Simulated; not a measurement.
# Single-point calculation of Al$_{2}$GaN$_{3}$

System: Al$_{2}$GaN$_{3}$ (P6/mmm, 6 atoms in the cell).
Method: DFT PBE, scalar-relativistic, plane waves, PAW, no spin polarisation.

The structure was made by swapping elements on the sites of another compound; it need not be a known phase. It belongs to a series of runs on one base structure; here: ScCo3B2 type (P6/mmm, No. 191). Figures and captions count atoms from 1; the log counts them from 0 in places.

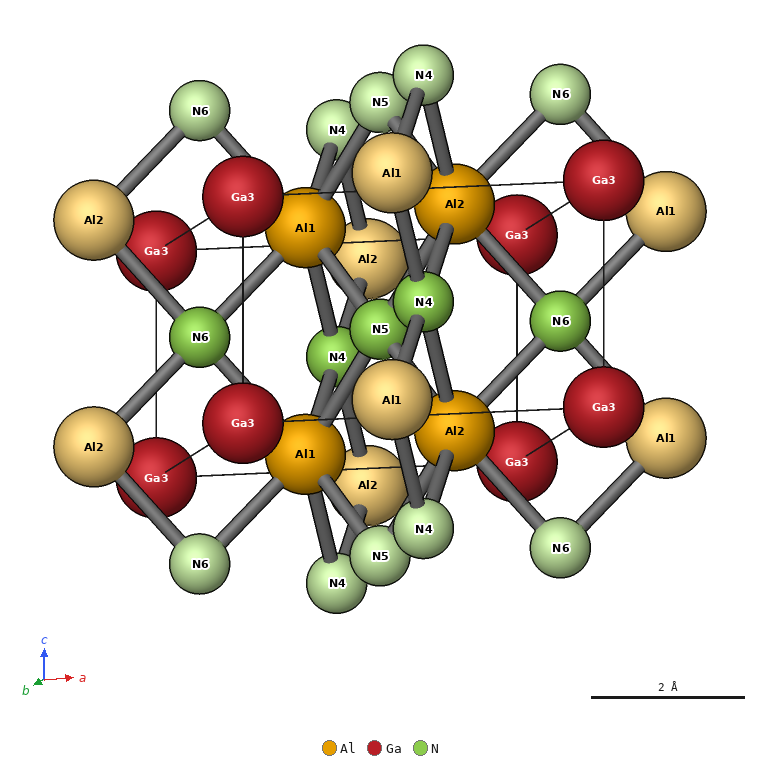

Fig. 1: The structure (ball-and-stick view of the cell of the calculation, seen at an oblique angle; neighbours outside the cell are drawn fainter; atoms are numbered from 1 in the order of the input).

### Summary

```tsv
quantity	value
outcome	converged
space group (tolerance 0.01 Å)	P6/mmm (191)
electrons treated	34
free energy	−6007.8739 eV
Fermi energy	10.075 eV
gap on the k-point mesh	none (metallic)
pressure	−1.05 GPa
largest force (length of the vector)	under 0.001 eV/Å
hardware	1 thread of Arm Neoverse N1, 24 GiB of memory available, shared host
wall time	5.8 s
peak memory	0.33 GiB
```

### Input
```yaml
crystal:
  lattice:
    - [4.9489943502, 0.0, 0.0]
    - [-2.4744971751, 4.2859548304, 0.0]
    - [0.0, 0.0, 3.0135311578]
  atoms:
    - { symbol: Al, position: [0.3333333333, 0.6666666667, 0.0] }
    - { symbol: Al, position: [0.6666666667, 0.3333333333, 0.0] }
    - { symbol: Ga, position: [0.0, 0.0, 0.0] }
    - { symbol: "N", position: [0.5, 0.0, 0.5] }
    - { symbol: "N", position: [0.5, 0.5, 0.5] }
    - { symbol: "N", position: [0.0, 0.5, 0.5] }
basis:
  ecutwfc: 420
kpoints:
  mp_grid: { grid: [6, 6, 6] }
hamiltonian:
  xc: pbe
scf:
  occupations: { method: gaussian, width: 0.1 }
  lower_state_search: "off"
output:
  forces: true
  stress: true
  eigenvalues: true
```

Run as:
```bash
dft run input.yaml --threads 1 --pin off --max-ram 2560MiB --backend cpu --events-out ev --progress --plain --runs-dir out
```

### Output
```
Engine: dft, aarch64-unknown-linux-gnu
Pseudopotentials: kind: paw
Pseudopotential: Al, paw, valence charge 3, recommended cutoff 420 eV (normal), Al.paw
Pseudopotential: Ga, paw, valence charge 13, recommended cutoff 420 eV (normal), Ga.paw
Pseudopotential: N, paw, valence charge 5, recommended cutoff 420 eV (normal), N.paw
Functional definition: PBE
  parameter kappa = 0.804
  parameter beta = 0.06672455060314922
  exchange = pbe_x(kappa = kappa, mu = beta*pi^2/3)
  correlation = pbe_c(beta = beta)
Crystal: 6 atoms, lattice volume = 63.921 Å³
Basis set: ecut = 420 eV, 1253 PW (Γ), exchange–correlation on 72×72×48 points (8 copies of the dense FFT grid, shifted against one another)
Bands: 23, of which v1, the nominal top of the filled ones, is band 17 counted from 1 (16 counted from 0)
Symmetry: 24 space group operations
Space group: P6/mmm (ITA 191), of the structure as read, at distance tolerance 4.0e-5 Å
k-points: 28 of 216
Non-local potential: Al, projectors of the file, l = 0: 2, l = 1: 2, l = 2: 1
Non-local potential: Ga, projectors of the file, l = 0: 2, l = 1: 2, l = 2: 3, l = 3: 1
Non-local potential: N, projectors of the file, l = 0: 2, l = 1: 2, l = 2: 1
PAW form: soft (Blöchl's): semilocal exchange-correlation on the pseudo side does not see the compensation charge
PAW one-centre angular grid: Al, 110 points (default); XC on 64 Gauss nodes
PAW one-centre angular grid: Ga, 590 points (default); XC on 64 Gauss nodes
PAW one-centre angular grid: N, 110 points (default); XC on 64 Gauss nodes
Initial density: superposition of atomic densities (neutral atoms: chi_scale 0, normalization atom), corrected by the library's trained network
Initial wavefunctions: pseudopotential atomic-orbital guess
Functional: x = pbe(κ = 0.804, μ = 0.2195149727645171), c = pbe(β = 0.06672455060314922)
SCF iter   1: F=—  HF=-6007.878919 eV  |F-HF|=—  |Δ(HF+E_count)|=         —  Δρ=6.50e-3  dr2=2.00e-2  ethr=1.77e-3  ⟨swp⟩=6.0  Hψ=3045  notcnv=0  defer=1
preconditioner: auto → none  [metal: Δε(μ)=0.054 eV  Ē_g=12.666 eV  σ=0.100 eV  W_gap=0.29  n_scr=8 (ndim 8)  ℏωp=27.1 eV  f_vac=0.000  D(μ)=3.09/eV (n_scr^D=32)  sad-step TF]
SCF iter   2: F=—  HF=-6007.876337 eV  |F-HF|=—  |Δ(HF+E_count)|=   2.58e-3  Δρ=3.75e-3  dr2=9.13e-3  ethr=5.87e-5  ⟨swp⟩=1.0  Hψ=869  notcnv=0  defer=1
SCF iter   3: F=—  HF=-6007.873912 eV  |F-HF|=—  |Δ(HF+E_count)|=   2.43e-3  Δρ=4.80e-4  dr2=7.19e-5  ethr=2.68e-5  ⟨swp⟩=2.1  Hψ=870  notcnv=0  defer=1
SCF iter   4: F=—  HF=-6007.873946 eV  |F-HF|=—  |Δ(HF+E_count)|=   3.35e-5  Δρ=1.36e-4  dr2=5.35e-6  ethr=2.12e-7  ⟨swp⟩=2.2  Hψ=1077  notcnv=0  defer=1
SCF iter   5: F=—  HF=-6007.873948 eV  |F-HF|=—  |Δ(HF+E_count)|=   2.69e-6  Δρ=5.85e-5  dr2=1.22e-6  ethr=1.57e-8  ⟨swp⟩=2.0  Hψ=1051  notcnv=0  defer=1
SCF iter   6: F=—  HF=-6007.873947 eV  |F-HF|=—  |Δ(HF+E_count)|=   9.70e-7  Δρ=8.99e-6  dr2=2.85e-8  ethr=2.94e-10  ⟨swp⟩=6.9  Hψ=3286  notcnv=0
SCF iter   7: F=-6007.873947 eV  HF=-6007.873947 eV  |F-HF|=4.94e-10  |Δ(HF+E_count)|=   2.69e-8  Δρ=1.61e-6  dr2=9.33e-10  ethr=8.38e-11  ⟨swp⟩=4.1  Hψ=1843  notcnv=0
SCF 1 converged in 7 iterations: F = -6007.873947 eV  dr2 = 9.33e-10
  greatest PAW one-centre occupation: 0.995 electrons in one spin orbital (limit 2), on the Ga atom at site 2 (counted from 0), in its partial waves of l = 2
```

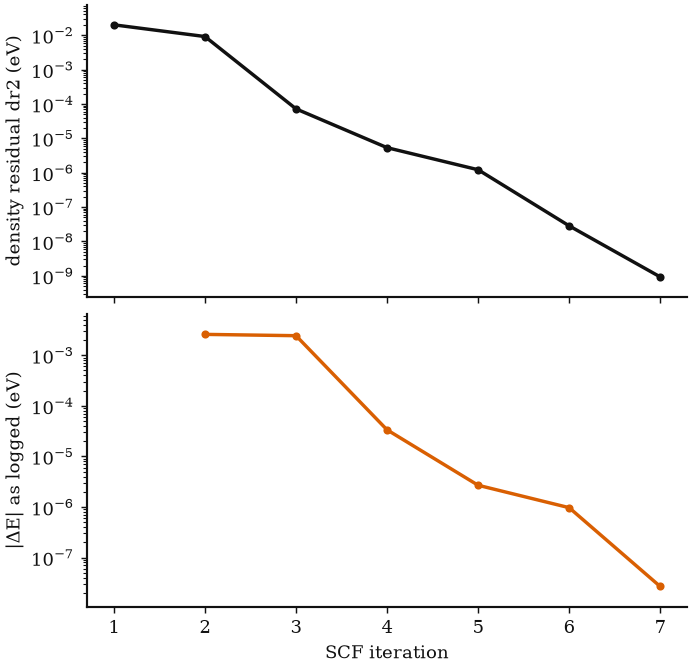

Fig. 2: Convergence of the self-consistent field: density residual dr2 and size of the energy change against the SCF iteration. The residual falls at every step.

```
SCF converged after 7 iterations
Free energy (F): -6007.873947 eV
Harris-Foulkes:  -6007.873947 eV  (|F-HF|=4.94e-10)
Internal energy: -6007.858450 eV  (E = F + TS)
E sigma→0 (E₀):  -6007.866198 eV
Entropy (-TS):   -0.015498 eV (-2.583 meV/atom)
Fermi energy:    10.074746 eV
--- Per-component energies (eV) ---
  E_band       = 31.839618
  E_kinetic    = 552.509353
  E_local      = -2410.978241  (includes V_loc(G=0)·N_el)
  E_nonlocal   = 575.755372
  E_hartree    = 1061.300938
  E_xc         = -331.350045
  E_vxc        = -347.992710  (∫ρ·V_xc dr)
  E_paw        = -3295.165812  (= ΣΔE_a)
  E_vpaw       = -460.055288  (= ΣTr[D̂ρ^β])
  E_aug_tail   = 0.000221  (compensation charges beyond the density's cutoff)
  E_ewald      = -2159.930235
  E_smearing   = -0.015498  (= −TS)
  E_closure    = -0.000000  (closes the sum)
  Σ components = -6007.873947   (vs F -6007.873947, Δ=0.00e0)
--- Forces (eV/Å), atoms counted from 1 ---
  atom   1  Al    -0.00000000    -0.00000000     0.00000000
  atom   2  Al     0.00000000     0.00000000     0.00000000
  atom   3  Ga     0.00000000     0.00000000     0.00000000
  atom   4  N      0.00000000     0.00000000     0.00000000
  atom   5  N     -0.00000000    -0.00000000     0.00000000
  atom   6  N     -0.00000000     0.00000000     0.00000000
  max |Σ_I F_I| component: 4.63e-18 eV/Å
--- Stress (GPa, compression-positive) ---
       20.486459      -0.000000       0.000000
        0.000000      20.486459       0.000000
        0.000000       0.000000     -44.114357
  P = ⅓ Tr σ = -1.0471 GPa (-10.471 kbar)
--- Band table (eV; the first three rows and the last of 28) ---
  k-point 0: bands = ["-7.2338", "-5.0114", "-5.0114", "-4.9764", "-4.8114", "-4.8114", "-3.5270", "-3.5270", "1.6425", "4.1019", "4.1019", "4.2921", "6.2384", "8.2735", "8.2735", "10.3512", "10.3512", "10.5626", "12.3653", "14.7051", "14.7051", "15.3656", "15.3656"]
  k-point 1: bands = ["-6.9516", "-4.9814", "-4.9814", "-4.9295", "-4.8352", "-4.8352", "-3.3701", "-3.3701", "1.8982", "3.3651", "4.4560", "4.4560", "5.9932", "7.1055", "7.1055", "10.4158", "10.4158", "10.6544", "13.6303", "13.6303", "14.0601", "15.5262", "16.6780"]
  k-point 2: bands = ["-6.2517", "-4.9311", "-4.9311", "-4.8818", "-4.8818", "-4.8434", "-2.9902", "-2.9902", "1.2472", "2.4927", "5.3191", "5.3191", "5.3840", "5.3840", "7.0210", "10.5001", "10.5001", "10.8451", "11.5333", "11.5333", "12.4197", "12.7887", "17.9608"]
  k-point 27: bands = ["-5.1029", "-5.1029", "-4.9042", "-4.9042", "-4.7975", "-4.3652", "-4.3652", "-2.9256", "2.0579", "2.0579", "3.2813", "5.7830", "5.7830", "6.0041", "7.2696", "9.2312", "9.2312", "9.3771", "12.8343", "13.0646", "13.0646", "15.0758", "15.0758"]
```

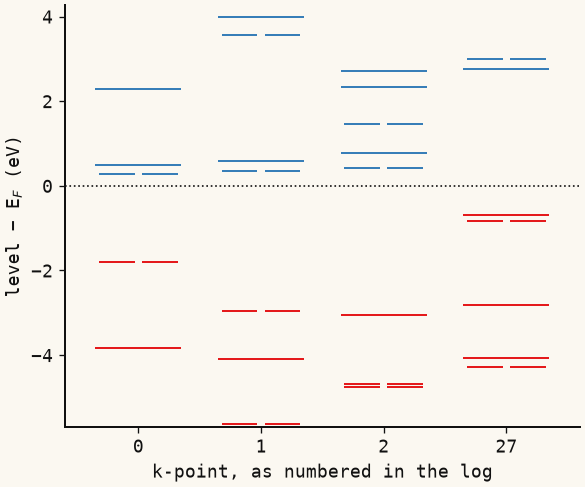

Fig. 3: Kohn–Sham levels near the Fermi level (dotted) at the few k-points that the log prints; levels within 0.02 eV of each other stand side by side. The system is metallic on the full mesh.
